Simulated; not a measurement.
**Co(0001) / 5 layers hBN / Co(0001) under bias**

How much leaks through the barrier in Co(0001) / 5 layers hBN / Co(0001)?

Method: plane-wave DFT, PBE+D3(BJ), PAW files, collinear spin; relaxation of a short slab with its lowest layers held, in the first sound run; inputs show where later runs differ.

### 1. The structure

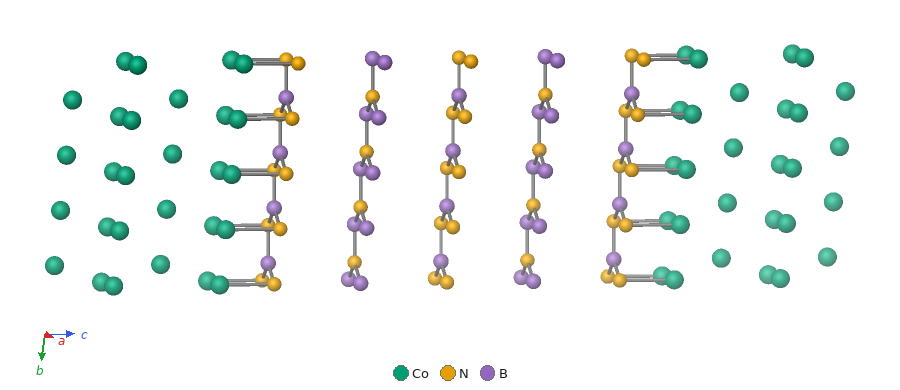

The cell as given, from the side, with the c axis across the page (cobalt teal, nitrogen orange, boron purple). 1×4×1 cells are drawn. Bonds to atoms that aren't drawn are left out. Some periodic images of atoms are drawn too.

The cell holds 18 atoms: 8 Co, 5 N and 5 B. Cell: a = 2.505 Å, b = 2.505 Å, c = 44.788 Å, α = 90.0°, β = 90.0°, γ = 120.0°. It derives from BN and Co. Vacuum lies along c.

Coordinates:

```xyz
18
Lattice="2.5054 0.0000 0.0000 -1.2527 2.1697 0.0000 0.0000 0.0000 44.7879" Properties=species:S:1:pos:R:3
Co    0.0000    1.4465    6.0000
Co    0.0000    0.0000    8.0447
Co    0.0000    1.4465   10.0893
Co    0.0000    0.0000   12.1339
N     0.0000    0.0000   14.2340
B     0.0000    1.4465   14.2340
N     0.0000    1.4465   17.5639
B     0.0000    0.0000   17.5639
N     0.0000    0.0000   20.8940
B     0.0000    1.4465   20.8940
N     0.0000    1.4465   24.2240
B     0.0000    0.0000   24.2240
N     0.0000    0.0000   27.5540
B     0.0000    1.4465   27.5540
Co    0.0000    0.0000   29.6539
Co    0.0000    1.4465   31.6986
Co    0.0000    0.0000   33.7432
Co    0.0000    1.4465   35.7879
```

### 2. Relaxing the junction's middle

The distances at the junction aren't known in advance. A short slab of four layers a side finds them cheaply; its lowest layers are held. D3(BJ) dispersion is added in case the barrier binds weakly; it also acts between the metal's atoms, where it tends to overbind.

input.yaml

```yaml
crystal:
  lattice:
    - [2.5054, 0.0, 0.0]
    - [-1.2527, 2.1697400466, 0.0]
    - [0.0, 0.0, 44.7879]
  atoms:
    - { symbol: Co, position: [0.3333333333, 0.6666666667, 0.1339647539], spin: 2.0 }
    - { symbol: Co, position: [0.0, 0.0, 0.1796165929], spin: 2.0 }
    - { symbol: Co, position: [0.3333333333, 0.6666666667, 0.2252684319], spin: 2.0 }
    - { symbol: Co, position: [0.0, 0.0, 0.2709202709], spin: 2.0 }
    - { symbol: "N", position: [0.0, 0.0, 0.3178079347] }
    - { symbol: B, position: [0.3333333333, 0.6666666667, 0.3178079347] }
    - { symbol: "N", position: [0.3333333333, 0.6666666667, 0.3921583731] }
    - { symbol: B, position: [0.0, 0.0, 0.3921583731] }
    - { symbol: "N", position: [0.0, 0.0, 0.4665088115] }
    - { symbol: B, position: [0.3333333333, 0.6666666667, 0.4665088115] }
    - { symbol: "N", position: [0.3333333333, 0.6666666667, 0.5408592499] }
    - { symbol: B, position: [0.0, 0.0, 0.5408592499] }
    - { symbol: "N", position: [0.0, 0.0, 0.6152096883] }
    - { symbol: B, position: [0.3333333333, 0.6666666667, 0.6152096883] }
    - { symbol: Co, position: [0.0, 0.0, 0.6620973522], spin: 2.0 }
    - { symbol: Co, position: [0.3333333333, 0.6666666667, 0.7077491912], spin: 2.0 }
    - { symbol: Co, position: [0.0, 0.0, 0.7534010302], spin: 2.0 }
    - { symbol: Co, position: [0.3333333333, 0.6666666667, 0.7990528692], spin: 2.0 }
magnetization:
  spin_polarized: true
kpoints:
  mp_grid: { grid: [12, 12, 1] }
hamiltonian:
  xc: pbe
  dispersion: d3bj
scf:
  occupations: { method: fermi_dirac, width: 0.1 }
relax:
  f_tol: 0.03
  max_steps: 80
  constraints: [{ sites: [0, 1] }]
output:
  write_potential: true
  write_density: true
  volumetric_format: npy
```

The run is started by

```
> dft run input.yaml --threads 4 --pin off --max-ram 15360MiB --backend cpu --events-out ev --progress --plain --runs-dir out
```

Numbers of over 12 decimals in the logs are rounded to 6 here.

The program printed:

```text
Warning: crystal.symmetry: narrowed to the stabiliser of the relax constraints — unitary ops 12 → 6; lowered at sites 0, 1, 16, 17 (the operations that carried what is held of a site onto what its image site leaves free; the constrained walk keeps no symmetry that its constraints do not admit)
Engine: dft, aarch64-unknown-linux-gnu
Pseudopotentials: kind: paw
Pseudopotential: Co, paw, valence charge 17, recommended cutoff 420 eV (normal), Co.paw
Pseudopotential: N, paw, valence charge 5, recommended cutoff 420 eV (normal), N.paw
Pseudopotential: B, paw, valence charge 3, recommended cutoff 420 eV (normal), B.paw
Functional definition: PBE
  parameter kappa = 0.804
  parameter beta = 0.066725
  exchange = pbe_x(kappa = kappa, mu = beta*pi^2/3)
  correlation = pbe_c(beta = beta)
Crystal: 18 atoms, lattice volume = 243.470 Å³
Basis set: ecut = 420 eV, 4739 PW (Γ), exchange–correlation on 36×36×600 points (8 copies of the dense FFT grid, shifted against one another)
Bands: 116, of which v1, the nominal top of the filled ones, is band 88 counted from 1 (87 counted from 0)
Symmetry: 6 space group operations
k-points: 19 of 144 (time reversal used)
Non-local potential: Co, projectors of the file, l = 0: 3, l = 1: 2, l = 2: 3, l = 3: 1
Non-local potential: N, projectors of the file, l = 0: 2, l = 1: 2, l = 2: 1
Non-local potential: B, projectors of the file, l = 0: 2, l = 1: 2, l = 2: 1
PAW form: soft (Blöchl's): semilocal exchange-correlation on the pseudo side does not see the compensation charge
PAW one-centre angular grid: Co, 590 points (default); XC on 64 Gauss nodes
PAW one-centre angular grid: N, 110 points (default); XC on 64 Gauss nodes
PAW one-centre angular grid: B, 110 points (default); XC on 64 Gauss nodes
Starting moments: Σ|m| = 16 μB on 8 of 18 sites
Initial wavefunctions: pseudopotential atomic-orbital guess
Functional: x = pbe(κ = 0.804, μ = 0.219515), c = pbe(β = 0.066725)
SCF iter   1: F=—  HF=-43726.831866 eV  |F-HF|=—  |Δ(HF+E_count)|=         —  Δρ=6.60e-2 (↑5.20e-2 ↓6.60e-2)  dr2=3.24e1  dr2_m=5.82e-1  M=14.632 μB ∫|m|=15.369 μB  β_m=0.30  ethr=3.10e-3  ⟨swp⟩=7.7  Hψ=18564  notcnv=0  defer=187
Mixer restart at iter 1: flushing history
preconditioner: auto → LDOS  [metal: Δε(μ)=0.043 eV  Ē_g=10.177 eV  σ=0.100 eV  W_gap=0.11  n_scr=36 (ndim 8)  ℏωp=25.2 eV  f_vac=0.261  D(μ)=7.77/eV (n_scr^D=34)]
spin=Collinear: LDOS preconditioning applied to the charge; magnetization (m = ρ↑ − ρ↓) channel mixes plain (no charge-response kernel on spin).
SCF iter   2: F=—  HF=-43719.050111 eV  |F-HF|=—  |Δ(HF+E_count)|=    7.78e0  Δρ=2.63e-2 (↑2.60e-2 ↓2.63e-2)  dr2=4.80e0  dr2_m=3.42e-1  M=14.439 μB ∫|m|=15.381 μB  β_m=0.37  ethr=3.10e-3  ⟨swp⟩=3.0  Hψ=8244  notcnv=0  defer=386
SCF iter   3: F=—  HF=-43720.932780 eV  |F-HF|=—  |Δ(HF+E_count)|=    1.88e0  Δρ=1.34e-2 (↑1.13e-2 ↓1.34e-2)  dr2=7.25e-1  dr2_m=8.09e-2  M=14.143 μB ∫|m|=15.308 μB  β_m=0.45  ethr=2.73e-3  ⟨swp⟩=2.4  Hψ=7371  notcnv=0  defer=379
SCF iter   4: F=—  HF=-43722.151158 eV  |F-HF|=—  |Δ(HF+E_count)|=    1.22e0  Δρ=6.37e-3 (↑6.37e-3 ↓6.23e-3)  dr2=2.04e-1  dr2_m=1.70e-2  M=13.822 μB ∫|m|=15.187 μB  β_m=0.45  ethr=4.12e-4  ⟨swp⟩=2.4  Hψ=7698  notcnv=0  defer=365
SCF iter   5: F=—  HF=-43722.544445 eV  |F-HF|=—  |Δ(HF+E_count)|=         —  Δρ=6.38e-3 (↑4.03e-3 ↓6.38e-3)  dr2=5.05e-2  dr2_m=5.41e-2  M=13.463 μB ∫|m|=14.889 μB  β_m=0.45  ethr=1.16e-4  ⟨swp⟩=2.5  Hψ=7350  notcnv=0  defer=363
SCF iter   6: F=—  HF=-43722.624173 eV  |F-HF|=—  |Δ(HF+E_count)|=   7.97e-2  Δρ=4.06e-3 (↑2.80e-3 ↓4.06e-3)  dr2=1.95e-2  dr2_m=2.37e-2  M=13.393 μB ∫|m|=14.850 μB  β_m=0.73  ethr=2.87e-5  ⟨swp⟩=2.2  Hψ=6747  notcnv=0  defer=364
SCF iter   7: F=—  HF=-43722.690766 eV  |F-HF|=—  |Δ(HF+E_count)|=   6.66e-2  Δρ=1.16e-3 (↑6.44e-4 ↓1.16e-3)  dr2=6.71e-3  dr2_m=4.31e-4  M=13.243 μB ∫|m|=14.764 μB  β_m=0.65  ethr=1.11e-5  ⟨swp⟩=2.2  Hψ=7404  notcnv=0  defer=362
SCF iter   8: F=—  HF=-43722.689945 eV  |F-HF|=—  |Δ(HF+E_count)|=   8.21e-4  Δρ=4.68e-4 (↑4.68e-4 ↓2.63e-4)  dr2=9.14e-4  dr2_m=9.13e-5  M=13.237 μB ∫|m|=14.763 μB  β_m=0.63  ethr=3.81e-6  ⟨swp⟩=2.0  Hψ=7801  notcnv=0  defer=370
SCF iter   9: F=—  HF=-43722.689852 eV  |F-HF|=—  |Δ(HF+E_count)|=   9.35e-5  Δρ=1.52e-4 (↑1.47e-4 ↓1.52e-4)  dr2=1.29e-4  dr2_m=9.43e-6  M=13.236 μB ∫|m|=14.762 μB  β_m=0.57  ethr=5.20e-7  ⟨swp⟩=3.3  Hψ=8451  notcnv=0  defer=369
SCF iter  10: F=—  HF=-43722.689828 eV  |F-HF|=—  |Δ(HF+E_count)|=   2.38e-5  Δρ=5.38e-5 (↑2.85e-5 ↓5.38e-5)  dr2=5.05e-5  dr2_m=1.97e-6  M=13.235 μB ∫|m|=14.761 μB  β_m=0.60  ethr=7.31e-8  ⟨swp⟩=2.3  Hψ=6619  notcnv=0  defer=369
SCF iter  11: F=—  HF=-43722.689829 eV  |F-HF|=—  |Δ(HF+E_count)|=   8.64e-7  Δρ=3.71e-5 (↑2.18e-5 ↓3.71e-5)  dr2=3.14e-5  dr2_m=6.78e-7  M=13.235 μB ∫|m|=14.761 μB  β_m=0.65  ethr=2.87e-8  ⟨swp⟩=1.4  Hψ=4589  notcnv=0  defer=369
SCF iter  12: F=-43722.689823 eV  HF=-43722.689830 eV  |F-HF|=6.24e-6  |Δ(HF+E_count)|=   1.03e-6  Δρ=2.83e-5 (↑1.60e-5 ↓2.83e-5)  dr2=6.85e-6  dr2_m=3.28e-7  M=13.235 μB ∫|m|=14.761 μB  ethr=1.28e-8  ⟨swp⟩=11.6  Hψ=33271  notcnv=0
SCF 1 converged in 12 iterations: F = -43722.689823 eV  dr2 = 6.85e-6
  greatest PAW one-centre occupation: 1.002 electrons in one spin orbital (limit 2), on the Co atom at site 14 (counted from 0), in its partial waves of l = 1
relax step   1: F+E_penalty+E_count = -43722.68982350 eV  Δ(F+E_penalty+E_count) = +0.000e0 eV  max|allowed force component| = 1.328e0 eV/Å  Δτ_max = 0.0000 Å  (12 SCF iters, dr2 threshold 2.25e-5 eV, accepted)
Initial density: handed on by an earlier stage of this run
Starting moments: Σ|m| = 16 μB on 8 of 18 sites; this step starts from the density that it was given
Initial wavefunctions: those handed on with the density
iter 1 solved again at ethr=1.18e-3 eV; its pass at ethr=3.10e-3 eV (dr2=2.07e0 eV) is discarded
SCF iter   1: F=—  HF=-43723.194973 eV  |F-HF|=—  |Δ(HF+E_count)|=         —  Δρ=1.26e-2 (↑1.11e-2 ↓1.26e-2)  dr2=2.05e0  dr2_m=8.38e-2  M=13.179 μB ∫|m|=14.673 μB  β_m=0.30  ethr=1.18e-3  ⟨swp⟩=1.1  Hψ=18528  notcnv=0  defer=336
preconditioner: auto → LDOS  [metal: Δε(μ)=0.004 eV  Ē_g=9.741 eV  σ=0.100 eV  W_gap=0.01  n_scr=36 (ndim 8)  ℏωp=25.2 eV  f_vac=0.315  D(μ)=7.97/eV (n_scr^D=34)]
spin=Collinear: LDOS preconditioning applied to the charge; magnetization (m = ρ↑ − ρ↓) channel mixes plain (no charge-response kernel on spin).
SCF iter   2: F=—  HF=-43722.944525 eV  |F-HF|=—  |Δ(HF+E_count)|=   2.50e-1  Δρ=7.56e-3 (↑6.42e-3 ↓7.56e-3)  dr2=4.68e-1  dr2_m=3.66e-2  M=13.160 μB ∫|m|=14.661 μB  β_m=0.38  ethr=1.17e-3  ⟨swp⟩=2.2  Hψ=6948  notcnv=0  defer=386
[...]
SCF iter   7: F=—  HF=-43723.004971 eV  |F-HF|=—  |Δ(HF+E_count)|=   1.15e-6  Δρ=1.96e-5 (↑1.96e-5 ↓9.08e-6)  dr2=6.86e-6  dr2_m=3.01e-7  M=13.012 μB ∫|m|=14.476 μB  β_m=0.62  ethr=1.33e-9  ⟨swp⟩=2.8  Hψ=8588  notcnv=0  defer=380
SCF iter   8: F=—  HF=-43723.004971 eV  |F-HF|=—  |Δ(HF+E_count)|=   1.30e-7  Δρ=7.88e-6 (↑7.25e-6 ↓7.88e-6)  dr2=3.34e-7  dr2_m=8.96e-8  M=13.012 μB ∫|m|=14.476 μB  β_m=0.64  ethr=1.33e-9  ⟨swp⟩=2.1  Hψ=5856  notcnv=0  defer=380
SCF iter   9: F=—  HF=-43723.004972 eV  |F-HF|=—  |Δ(HF+E_count)|=   1.63e-7  Δρ=5.22e-6 (↑5.22e-6 ↓2.82e-6)  dr2=5.41e-7  dr2_m=1.82e-8  M=13.012 μB ∫|m|=14.476 μB  β_m=0.62  ethr=1.90e-10  ⟨swp⟩=2.3  Hψ=7794  notcnv=0  defer=380
SCF iter  10: F=—  HF=-43723.004972 eV  |F-HF|=—  |Δ(HF+E_count)|=   2.32e-9  Δρ=3.83e-6 (↑3.54e-6 ↓3.83e-6)  dr2=1.44e-7  dr2_m=5.14e-10  M=13.012 μB ∫|m|=14.476 μB  β_m=0.51  ethr=1.90e-10  ⟨swp⟩=2.0  Hψ=5782  notcnv=0  defer=380
SCF iter  11: F=—  HF=-43723.004972 eV  |F-HF|=—  |Δ(HF+E_count)|=   1.09e-8  Δρ=2.12e-6 (↑9.97e-7 ↓2.12e-6)  dr2=1.14e-7  dr2_m=1.28e-9  M=13.012 μB ∫|m|=14.476 μB  β_m=0.50  ethr=5.68e-11  ⟨swp⟩=9.9  Hψ=28057  notcnv=0
SCF iter  12: F=-43723.004972 eV  HF=-43723.004972 eV  |F-HF|=2.39e-8  |Δ(HF+E_count)|=   1.37e-9  Δρ=1.63e-6 (↑6.64e-7 ↓1.63e-6)  dr2=2.59e-8  dr2_m=6.38e-10  M=13.012 μB ∫|m|=14.476 μB  ethr=5.68e-11  ⟨swp⟩=8.3  Hψ=23855  notcnv=0
SCF 10 converged in 12 iterations: F = -43723.004972 eV  dr2 = 2.59e-8
relax step  10: F+E_penalty+E_count = -43723.00497160 eV  Δ(F+E_penalty+E_count) = -1.018e-4 eV  max|allowed force component| = 1.023e-2 eV/Å  Δτ_max = 0.0249 Å  (12 SCF iters, accepted)
NSCF: frozen V_eff on 19 k-points
the search or the solves at the SCF's close seem to have found levels that the self-consistency loop had missed (the run counts 1). By its estimate they hold under 1e-12 electrons; where the run keeps them, the occupations were computed again with them
WARN: The output density's exchange-correlation potential varies sharply where the density is thin. Do not read a vacuum level from v_tot or v_xc, or from such a field of the output density. On a cell that repeats whose density bears no net charge and no dipole along the vacuum's axis use v_es (v_loc + v_h of the components); under efield.dipole_correction with no amplitude use v_es + v_field, which holds any externa [...]
an SCF from antiferromagnetic starting moments (-2.00, -2.00, -2.00, -2.00, 0.00, 0.00, 0.00, 0.00, 0.00, 0.00, 0.00, 0.00, 0.00, 0.00, 2.00, 2.00, 2.00, 2.00 Bohr magnetons, atom by atom) was not made, so that it is not known whether that order lies lower: the deck asks for what bars it, or types moments that do (magnetization.spin_polarized, in the input reference, names some of the keys), or the run goes by scf.lower_state_search: light, the default, which as a rule tries one only behind a close that has lost an order of both signs, or on which an open d or half-filled 4f shell of a PAW file has lost a moment that was set nearer to Hund's than to what is left; [rest of the remark cut]
SCF converged after 12 iterations
Magnetization: 13.0120 μB (94.5060 up, 81.4940 down)
Absolute magnetization: 14.4814 μB (∫|ρ↑−ρ↓|, with the PAW one-centre terms)
Spin contamination: 0.2876 ħ² per cell (⟨S²⟩ above its minimum at these occupations)
Per-site moments (μB) at R_I (Å): [(1.807434, 1.033141), (1.736323, 1.018342), (1.688061, 0.993253), (1.579385, 0.871223), (0.00610725, 0.598850), (-0.00964702, 0.598850), (0.000424028, 0.596679), (-5.700844736818539e-5, 0.596679), (-4.169143041770217e-6, 0.596679), (4.609447418015699e-6, 0.596679), (0.000431256, 0.596679), (-5.724062372178778e-5, 0.596679), (0.00648654, 0.598860), (-0.00967381, 0.598860), (1.587546, 0.871780), (1.699640, 0.992612), (1.726583, 0.997894), (1.779074, 0.997894)]
Free energy (F): -43723.004972 eV
Harris-Foulkes:  -43723.004972 eV  (|F-HF|=2.39e-8)
Internal energy: -43722.753441 eV  (E = F + TS)
E sigma→0 (E₀):  -43722.879206 eV
Entropy (-TS):   -0.251531 eV (-13.974 meV/atom)
Fermi energy:    7.960019 eV
--- Per-component energies (eV) ---
  E_band       = -3479.955026
  E_kinetic    = 4548.253354
  E_local      = -263576.110474  (includes V_loc(G=0)·N_el)
  E_nonlocal   = 3929.864564
  E_hartree    = 128930.404357
  E_xc         = -1731.943176
  E_vxc        = -2212.027298  (∫ρ·V_xc dr)
  E_paw        = -13160.180890  (= ΣΔE_a)
  E_vpaw       = -4030.738275  (= ΣTr[D̂ρ^β])
  E_aug_tail   = 0.000956  (compensation charges beyond the density's cutoff)
  E_ewald      = 97341.344336
  E_disp       = -4.386467  (pairwise vdW)
  E_smearing   = -0.251531  (= −TS)
  E_closure    = -0.000000  (closes the sum)
  Σ components = -43723.004972   (vs F -43723.004972, Δ=0.00e0)
--- Forces (eV/Å), atoms counted from 1 ---
  atom   1  Co     0.00000000     0.00000000     0.57182722
  atom   2  Co    -0.00000000     0.00000000    -0.57229877
  atom   3  Co    -0.00000000    -0.00000000     0.00282390
  atom   4  Co     0.00000000     0.00000000    -0.00335049
  atom   5  N      0.00000000    -0.00000000     0.00209490
  atom   6  B      0.00000000     0.00000000     0.00078792
  atom   7  N      0.00000000     0.00000000     0.00254930
  atom   8  B      0.00000000    -0.00000000    -0.00386749
  atom   9  N      0.00000000    -0.00000000    -0.00099110
  atom  10  B      0.00000000     0.00000000     0.00026178
  atom  11  N      0.00000000     0.00000000    -0.00392231
  atom  12  B     -0.00000000    -0.00000000     0.00544785
  atom  13  N      0.00000000    -0.00000000     0.00430141
  atom  14  B      0.00000000     0.00000000    -0.00887811
  atom  15  Co     0.00000000     0.00000000     0.01022596
  atom  16  Co    -0.00000000    -0.00000000    -0.01015272
  atom  17  Co    -0.00000000     0.00000000     0.01015750
  atom  18  Co     0.00000000     0.00000000    -0.00709516
  max |Σ_I F_I| component: 7.84e-5 eV/Å
--- Band table (eV; the first three rows and the last of 38) ---
  k-point 0 ↑: bands = [... 84 lower, 6.1252, 6.1252, 6.5289, 6.5289, 6.5458, 6.5458, 6.8872, 6.8872, ... 24 higher]
  k-point 1 ↑: bands = [... 84 lower, 6.0797, 6.0896, 6.4012, 6.4517, 6.5063, 6.5216, 6.6875, 6.6985, ... 24 higher]
  k-point 2 ↑: bands = [... 84 lower, 6.1169, 6.1276, 6.1705, 6.2202, 6.4771, 6.4835, 6.7635, 6.7647, ... 24 higher]
  k-point 18 ↓: bands = [... 84 lower, 8.7489, 8.8025, 8.9140, 8.9170, 8.9300, 8.9561, 9.0784, 9.0919, ... 24 higher]
--- Relaxed structure (10 steps of the walk, 10 accepted, 0 SCFs on fresh bases) ---
  F+E_penalty+E_count = -43723.00497160 eV   max|allowed force component| = 1.023e-2 eV/Å
  atoms:
    - { symbol: Co, position: [0.333333, 0.666667, 0.133965] }
    - { symbol: Co, position: [0.0, -2.7755575615628914e-17, 0.179617] }
    - { symbol: Co, position: [0.333333, 0.666667, 0.224284] }
    - { symbol: Co, position: [-8.379840385732111e-18, -2.775557561562887e-17, 0.267264] }
    - { symbol: N, position: [-7.76300002821795e-18, -2.775557561562883e-17, 0.314421] }
    - { symbol: B, position: [0.333333, 0.666667, 0.311662] }
    - { symbol: N, position: [0.333333, 0.666667, 0.384884] }
    - { symbol: B, position: [-1.6682752435421167e-17, -2.775557561562929e-17, 0.384879] }
    - { symbol: N, position: [-1.8205764723306886e-17, -2.7755575615628544e-17, 0.458565] }
    - { symbol: B, position: [0.333333, 0.666667, 0.458563] }
    - { symbol: N, position: [0.333333, 0.666667, 0.532195] }
    - { symbol: B, position: [-1.9853235454319172e-17, -2.7755575615629283e-17, 0.532196] }
    - { symbol: N, position: [-2.8826649527689116e-17, -2.7755575615628716e-17, 0.602631] }
    - { symbol: B, position: [0.333333, 0.666667, 0.605395] }
    - { symbol: Co, position: [-2.81406541985752e-17, -2.7755575615628738e-17, 0.649818] }
    - { symbol: Co, position: [0.333333, 0.666667, 0.692755] }
    - { symbol: Co, position: [-3.582969931949514e-17, -2.775557561562879e-17, 0.737767] }
    - { symbol: Co, position: [0.333333, 0.666667, 0.781061] }
```

The job ended after 8.3 min (4 threads of Arm Neoverse V1, shared host; peak memory 1.4 GiB).

(Part 1 of 4 ends here.)

[Logs are printed without paths, hosts, clocks, repeated set-up lines and the standing remarks that a program may print on its own settings, such as how far it seeks lower states.]

[Hosts, paths, dates, database ids (printed as entryN), source tags and the programs' standing remarks are cut or masked in the printed files.]
